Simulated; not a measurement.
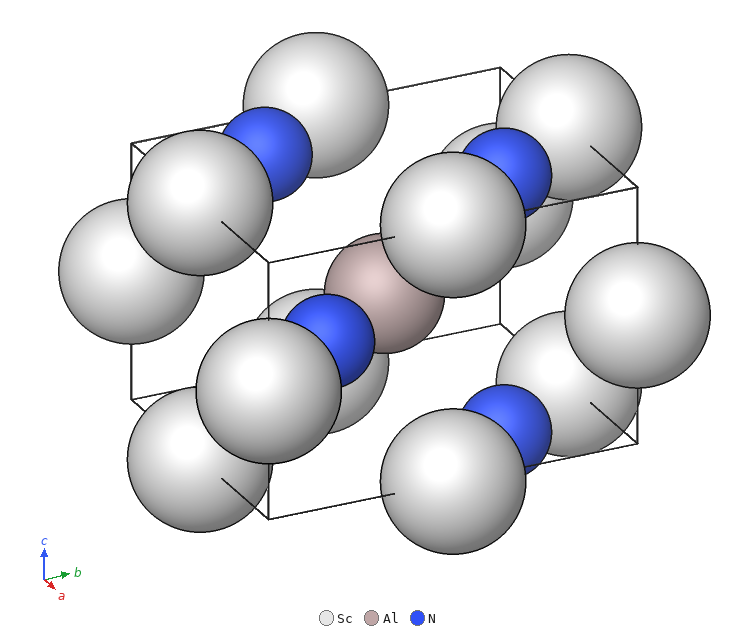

A spheres-only rendering, viewed slightly off an axis. The parallelepiped is the simulation cell.

Input deck:
```yaml
crystal:
  lattice:
    - [3.1125089078, -4.4391819401, 0.0]
    - [3.1125089078, 4.4391819401, 0.0]
    - [0.0, 0.0, 3.1230195951]
  atoms:
    - { symbol: Sc, position: [0.0, 0.5, 0.0] }
    - { symbol: Sc, position: [0.0, 0.0, 0.5] }
    - { symbol: Sc, position: [0.5, 0.0, 0.0] }
    - { symbol: Al, position: [0.5, 0.5, 0.5] }
    - { symbol: "N", position: [0.7366001709, 0.7366001709, 0.0] }
    - { symbol: "N", position: [0.7470186219, 0.2529813781, 0.5] }
    - { symbol: "N", position: [0.2529813781, 0.7470186219, 0.5] }
    - { symbol: "N", position: [0.2633998291, 0.2633998291, 0.0] }
basis:
  ecutwfc: 420
kpoints:
  mp_grid: { grid: [8, 8, 12] }
  band_path:
    path:
      - [[0.0, 0.0, 0.0], [-0.5, 0.5, 0.0], [-0.37290097, 0.62709903, 0.0]]
      - [[0.37290097, 0.37290097, 0.0], [0.0, 0.0, 0.0], [0.0, 0.0, 0.5], [0.37290097, 0.37290097, 0.5]]
      - [[-0.37290097, 0.62709903, 0.5], [-0.5, 0.5, 0.5], [-0.5, 0.5, 0.0]]
      - [[0.0, 0.0, 0.0], [0.0, 0.5, 0.0], [0.0, 0.5, 0.5], [0.0, 0.0, 0.5], [-0.5, 0.5, 0.5]]
    npoints: 14
hamiltonian:
  xc: pbe
scf:
  occupations: { method: gaussian, width: 0.02 }
  n_extra_bands: 20
output:
  forces: true
  stress: true
  eigenvalues: true
  populations: true
  dos: { projected: true, de: 0.02, nscf_kmesh: { grid: [12, 12, 18] } }
  bader: true
  write_density: true
  write_potential: true
  elf: true
  volumetric_format: npy
```
Run as:
```sh
dft run input.yaml --threads 1 --pin off --max-ram 2560MiB --backend cpu --events-out ev --progress --plain --runs-dir out
```

Setup: DFT PBE, scalar-relativistic, plane waves, PAW; 420 eV cutoff, an 8×8×12 mesh of k-points, Gaussian smearing of 0.02 eV, no spin polarisation.

### How are the electrons shared out in a Bader analysis?

Sc +1.81 e; Al +2.41 e; N -2.03 to -1.90 e.

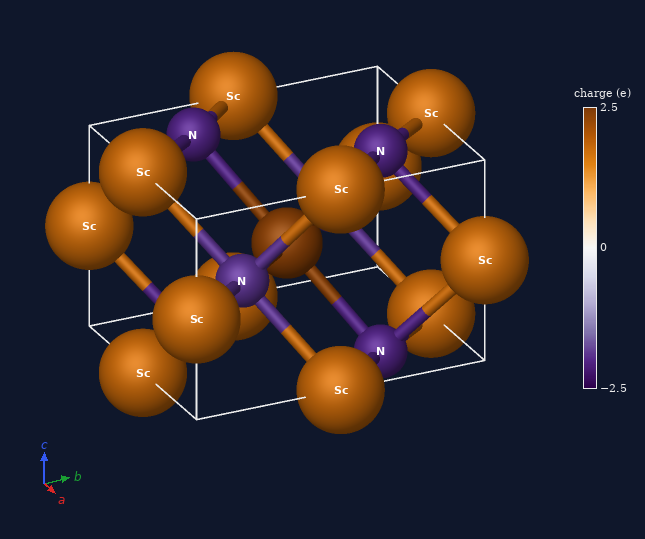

The atoms coloured by those charges.

The model was built from a structure type filled with these elements by a generator (whether the compound takes this form wasn't checked). Earlier steps of the study may have refined or changed the cell and positions. It went into a calculation with the program.

Run time: the PBE single point behind this (8 atoms in its input) took 91 s of wall time on one thread of Intel Xeon 6975P-C (Granite Rapids), with a peak memory of 1.2 GiB. The host was shared, so the time is rough. The program was a development build.
